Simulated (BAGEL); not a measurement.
# C2H3ClGe (SMILES C#[C][GeH2][Cl]): RI-MP2/cc-pVDZ (density fitting with qzvpp-jkfit)

Aim: the energy change on altering one bond length of C2H3ClGe at RI-MP2/cc-pVDZ (density fitting with qzvpp-jkfit), from 2 runs. 

The calculation is run with BAGEL 1.2.2.

1 further run of the same task is left out (set aside as unsound or not needed).

## (1) Starting point

The species is C2H3ClGe (7 atoms), meant as a singlet with charge 0. As SMILES, `C#[C][GeH2][Cl]`. The shape is that of a PBE0-D4/def2-TZVP optimisation.

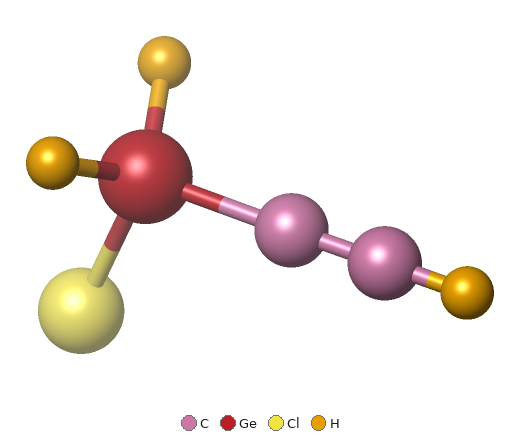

The structure, seen from a chosen angle (carbon pink, germanium red, chlorine yellow, hydrogen amber).

## (2) A single-point energy at RI-MP2/cc-pVDZ (density fitting with qzvpp-jkfit)

Contents of job.json:

```json
{ "bagel" : [

{
  "title" : "molecule",
  "basis" : "cc-pvdz.json",
  "df_basis" : "qzvpp-jkfit",
  "angstrom" : "true",
  "geometry" : [
    { "atom" : "C", "xyz" : [    1.207100,   -1.477600,    0.742500 ] },
    { "atom" : "C", "xyz" : [    0.532700,   -0.574200,    0.318700 ] },
    { "atom" : "Ge", "xyz" : [   -0.509000,    0.860300,   -0.338400 ] },
    { "atom" : "Cl", "xyz" : [   -2.237200,    0.030500,   -1.312700 ] },
    { "atom" : "H", "xyz" : [    1.800400,   -2.281100,    1.115500 ] },
    { "atom" : "H", "xyz" : [   -1.008200,    1.727200,    0.818500 ] },
    { "atom" : "H", "xyz" : [    0.275300,    1.646800,   -1.389700 ] }
  ]
},
{
  "title" : "hf"
},
{
  "title" : "mp2",
  "ncore" : 16
}

]}
```

The basis set cc-pVDZ is read from a file made from the Basis Set Exchange's data (not shown).

Launch:

```sh
$ BAGEL_NUM_THREADS=1 BAGEL job.json > job.out
```

Log:

```text
* using 1 threads per process

  ===============================================================
  ===============================================================

  *** Geometry ***

  { "atom" : "C", "xyz" : [      2.281088,     -2.792259,      1.403122 ] },
  { "atom" : "C", "xyz" : [      1.006657,     -1.085081,      0.602256 ] },
  { "atom" : "Ge", "xyz" : [     -0.961871,      1.625731,     -0.639483 ] },
  { "atom" : "Cl", "xyz" : [     -4.227695,      0.057637,     -2.480643 ] },
  { "atom" : "H", "xyz" : [      3.402263,     -4.310654,      2.107989 ] },
  { "atom" : "H", "xyz" : [     -1.905222,      3.263935,      1.546741 ] },
  { "atom" : "H", "xyz" : [      0.520242,      3.112001,     -2.626152 ] },

  Number of auxiliary basis functions:      598

  Since a DF basis is specified, we compute 2- and 3-index integrals:
    o Being stored without compression. Storage requirement is 0.037 GB

  Number of basis functions:       88
  Number of electrons      :       64

    * METHOD: MOLECULE                             0.35

  *** RHF ***

  === Nuclear Repulsion ===
   307.9801067546

      * DIIS with orbital gradients will be used.

  === RHF iteration (cc-pvdz.json) ===
      0      -2612.18421349          0.01203669           0.13
      1      -2612.28520282          0.00548090           0.13
      2      -2612.30308171          0.00153394           0.13
      3      -2612.30438740          0.00074139           0.12
      4      -2612.30470776          0.00004427           0.13
      5      -2612.30471023          0.00001495           0.13
      6      -2612.30471048          0.00000540           0.12
      7      -2612.30471053          0.00000220           0.12
      8      -2612.30471054          0.00000106           0.12
      9      -2612.30471054          0.00000049           0.13
     10      -2612.30471054          0.00000017           0.12
     11      -2612.30471054          0.00000005           0.13
     12      -2612.30471054          0.00000002           0.13
     13      -2612.30471054          0.00000001           0.13
    * SCF iteration converged.

    * Permanent dipole moment:
           (   -0.802355,    -0.190712,    -0.459113) a.u.

    * METHOD: HF                                   2.03

  *** RHF ***

  === Nuclear Repulsion ===
   307.9801067546

      * DIIS with orbital gradients will be used.

  === RHF iteration (cc-pvdz.json) ===
      0      -2612.30471054          0.00000000           0.13
    * SCF iteration converged.

    * Permanent dipole moment:
           (   -0.802355,    -0.190712,    -0.459113) a.u.

  === DF-MP2 calculation ===

    * freezing 16 orbitals
    * 3-index integral transformation done
    * assembly done

      MP2 correlation energy:   -0.4949648822      0.06

      MP2 total energy:       -2612.7996754258

    * METHOD: MP2                                  0.33

  ===============================================================
```

Wall time 2.9 s (1 thread of Arm Neoverse V2, shared host); peak memory 0.16 GiB.

## (3) The distorted shape

Contents of input.json:

```json
{ "bagel" : [

{
  "title" : "molecule",
  "basis" : "cc-pvdz.json",
  "df_basis" : "qzvpp-jkfit",
  "angstrom" : true,
  "geometry" : [
    { "atom" : "C", "xyz" : [       0.814970,      -1.870830,       1.268123 ] },
    { "atom" : "C", "xyz" : [       0.140570,      -0.967430,       0.844323 ] },
    { "atom" : "Ge", "xyz" : [      -0.901130,       0.467070,       0.187223 ] },
    { "atom" : "Cl", "xyz" : [      -2.629330,      -0.362730,      -0.787077 ] },
    { "atom" : "H", "xyz" : [       1.408270,      -2.674330,       1.641123 ] },
    { "atom" : "H", "xyz" : [      -1.400330,       1.333970,       1.344123 ] },
    { "atom" : "H", "xyz" : [       0.275300,       1.646800,      -1.389700 ] }
  ]
},

{
  "title" : "hf"
},

{
  "title" : "mp2",
  "ncore" : 16
}

]}
```

The basis set cc-pVDZ is read from a file made from the Basis Set Exchange's data (not shown).

Launch:

```sh
$ BAGEL_NUM_THREADS=1 BAGEL input.json > input.out
```

Log:

```text
* using 1 threads per process

  ===============================================================
  ===============================================================

  *** Geometry ***

  { "atom" : "C", "xyz" : [      1.540070,     -3.535356,      2.396405 ] },
  { "atom" : "C", "xyz" : [      0.265639,     -1.828178,      1.595539 ] },
  { "atom" : "Ge", "xyz" : [     -1.702889,      0.882634,      0.353800 ] },
  { "atom" : "Cl", "xyz" : [     -4.968714,     -0.685460,     -1.487360 ] },
  { "atom" : "H", "xyz" : [      2.661245,     -5.053751,      3.101273 ] },
  { "atom" : "H", "xyz" : [     -2.646240,      2.520838,      2.540024 ] },
  { "atom" : "H", "xyz" : [      0.520242,      3.112001,     -2.626152 ] },

  Number of auxiliary basis functions:      598

  Since a DF basis is specified, we compute 2- and 3-index integrals:
    o Being stored without compression. Storage requirement is 0.037 GB

  Number of basis functions:       88
  Number of electrons      :       64

    * METHOD: MOLECULE                             0.34

  *** RHF ***

  === Nuclear Repulsion ===
   303.4312092764

      * DIIS with orbital gradients will be used.

  === RHF iteration (cc-pvdz.json) ===
      0      -2612.09537801          0.01224981           0.13
      1      -2612.19630137          0.00599876           0.13
      2      -2612.21785982          0.00164553           0.12
      3      -2612.21942684          0.00077797           0.13
      4      -2612.21980174          0.00005803           0.13
      5      -2612.21980721          0.00002075           0.13
      6      -2612.21980791          0.00000781           0.13
      7      -2612.21980803          0.00000247           0.13
      8      -2612.21980805          0.00000120           0.13
      9      -2612.21980805          0.00000067           0.13
     10      -2612.21980805          0.00000030           0.13
     11      -2612.21980805          0.00000011           0.12
     12      -2612.21980805          0.00000003           0.13
     13      -2612.21980805          0.00000001           0.12
     14      -2612.21980805          0.00000000           0.13
    * SCF iteration converged.

    * Permanent dipole moment:
           (   -0.526551,     0.167907,    -0.812196) a.u.

    * METHOD: HF                                   2.21

  *** RHF ***

  === Nuclear Repulsion ===
   303.4312092764

      * DIIS with orbital gradients will be used.

  === RHF iteration (cc-pvdz.json) ===
      0      -2612.21980805          0.00000000           0.13
    * SCF iteration converged.

    * Permanent dipole moment:
           (   -0.526551,     0.167907,    -0.812196) a.u.

  === DF-MP2 calculation ===

    * freezing 16 orbitals
    * 3-index integral transformation done
    * assembly done

      MP2 correlation energy:   -0.5010010208      0.06

      MP2 total energy:       -2612.7208090713

    * METHOD: MP2                                  0.33

  ===============================================================
```

It took 3.3 s on 1 thread of Arm Neoverse V2, shared host; peak memory 0.16 GiB.

## (4) Results

Level: RI-MP2/cc-pVDZ (density fitting with qzvpp-jkfit), 16 core orbitals frozen.

| quantity | value |
| --- | --- |
| first shape: total energy | -2612.79968 Eh |
| first shape: correlation energy (16 core orbitals frozen) | -495.0 mEh |
| distorted shape: total energy | -2612.72081 Eh |
| distorted shape: correlation energy (16 core orbitals frozen) | -501.0 mEh |
| energy change with the Ge3–H7 bond stretched from 1.529 to 2.294 Å | 2.146 eV |

In words: One bond (distorted shape) is far stretched, which a spin-restricted single reference describes badly; perturbation theory on it can break down and give far too much correlation. With the Ge3–H7 bond stretched from 1.529 to 2.294 Å the energy rises by 2.15 eV (49 kcal/mol). The first shape isn't relaxed at this level, so the change isn't measured from a minimum. A restricted reference can't describe the breaking bond well at this length.
